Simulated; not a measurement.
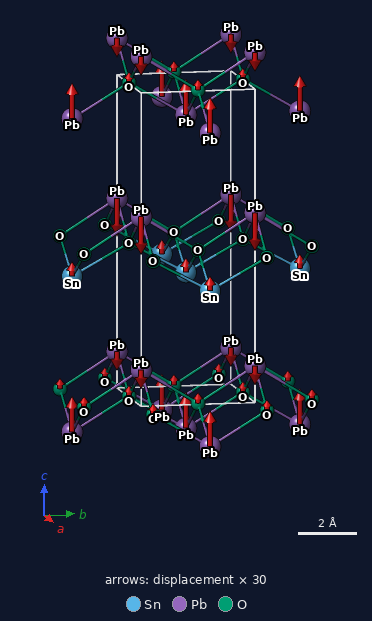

This is a relaxation of solid SnPb3O4 (a generated structure, set up in P4mm). The starting structure is drawn; red arrows show the displacements (the part carried along by the change of the cell is left out), magnified 30 times.

A ball-and-stick model of the cell of the calculation, seen slightly off an axis.

Theory: DFT PBE, scalar-relativistic, plane waves, PAW.

Input
```yaml
crystal:
  lattice:
    - [4.0413972938, 0.0, 0.0]
    - [0.0, 4.0413972938, 0.0]
    - [0.0, 0.0, 11.0210176512]
  atoms:
    - { symbol: Sn, position: [0.5, 0.5, 0.392438] }
    - { symbol: Pb, position: [0.0, 0.0, 0.116764] }
    - { symbol: Pb, position: [0.0, 0.0, 0.605528] }
    - { symbol: Pb, position: [0.5, 0.5, 0.894831] }
    - { symbol: O, position: [0.0, 0.5, 0.003539] }
    - { symbol: O, position: [0.0, 0.5, 0.49168] }
    - { symbol: O, position: [0.5, 0.0, 0.003539] }
    - { symbol: O, position: [0.5, 0.0, 0.49168] }
basis:
  ecutwfc: 420
kpoints:
  mp_grid: { grid: [8, 8, 4] }
hamiltonian:
  xc: pbe
scf:
  occupations: { method: gaussian, width: 0.02 }
output:
  forces: true
  stress: true
  eigenvalues: true
relax:
  adjacent_minimum: "off"
  f_tol: 0.01
  max_steps: 30
  cell: { stress_tol: 0.1, fix: [volume] }
```

Launched with:
```bash
dft run input.yaml --threads 4 --pin off --max-ram 8192MiB --backend cpu --events-out ev --progress --plain --runs-dir out
```

Q: What happened in the run?

A: The energy falls by 3.5 meV per atom in 3 accepted moves (5 points after the start). Largest force component: 0.38 eV/Å at the start, 0.0042 eV/Å at the end. The pressure goes from −1.92 to −0.27 GPa. The line search rejected the trial step at point 1 of the run, counted from 0. The SCF was repeated once at an unchanged geometry on a basis and grid sized afresh for the cell, which shifted the energy by 0.1 meV per atom at most. The atom that moves furthest relative to the cell is Pb3 (0.045 Å along −c). By element the largest moves are Pb 0.045 Å, Sn 0.018 Å, O 0.013 Å. The drawn cell changes at constant volume: a = b 4.041 → 4.009 Å (−0.8 %), c 11.021 → 11.198 Å (+1.6 %). Near-neighbour distances that change, for instance: Pb3–O6 2.379 → 2.356 Å, Pb2–O5 2.375 → 2.353 Å, Pb4–O5 2.349 → 2.330 Å, Sn1–O6 2.298 → 2.279 Å. The space group stays P4mm (No. 99). The run took 75 s on 4 threads of Arm Neoverse V2 (shared host), peak memory 0.67 GiB.

Limits of the set-up: without a dispersion correction the spacing of layers or molecules that only dispersion holds together is unreliable.
